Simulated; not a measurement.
# States layer by layer in tetragonal AgI monolayer

The density of states of tetragonal AgI monolayer, projected onto the atoms of each layer (PBE-D3(BJ), 10 × 10 k-points in the plane). Symbols along the top name the layers, the dashed line is the valence edge. The brightest or darkest 1 % of values share one colour.

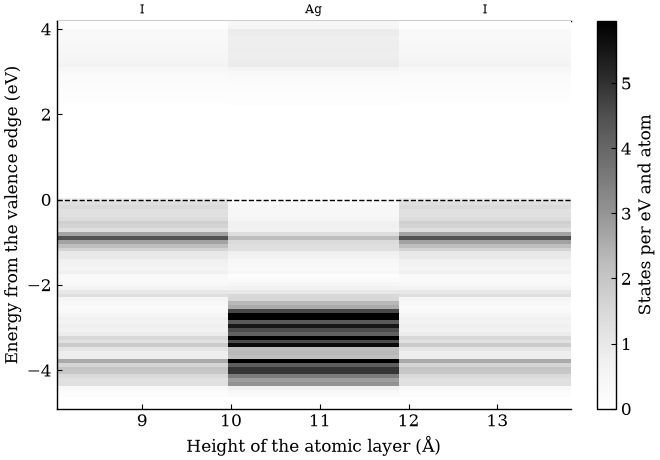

On this mesh of k-points the gap is 2.06 eV, and no layer has states in it. In the top 1 eV of the valence band the I layers at 9.0 and 12.9 Å have the most states per atom (1.84 per eV), in the lowest 1 eV of the conduction band the Ag layer at 10.9 Å (0.19). Only some of the empty bands were computed, so the map stops below the last of them and may lack states near its top. Spin–orbit coupling is left out. The sheet is a model: the run doesn't tell whether it can be made.

Measured cost: 33 s on 2 threads of Intel Xeon Platinum 8375C at 2.90GHz (Ice Lake), shared host (SCF, bands and DOS, PBE-D3(BJ), AgI, 4 atoms, k-mesh 10×10×1, cutoff 420 eV).
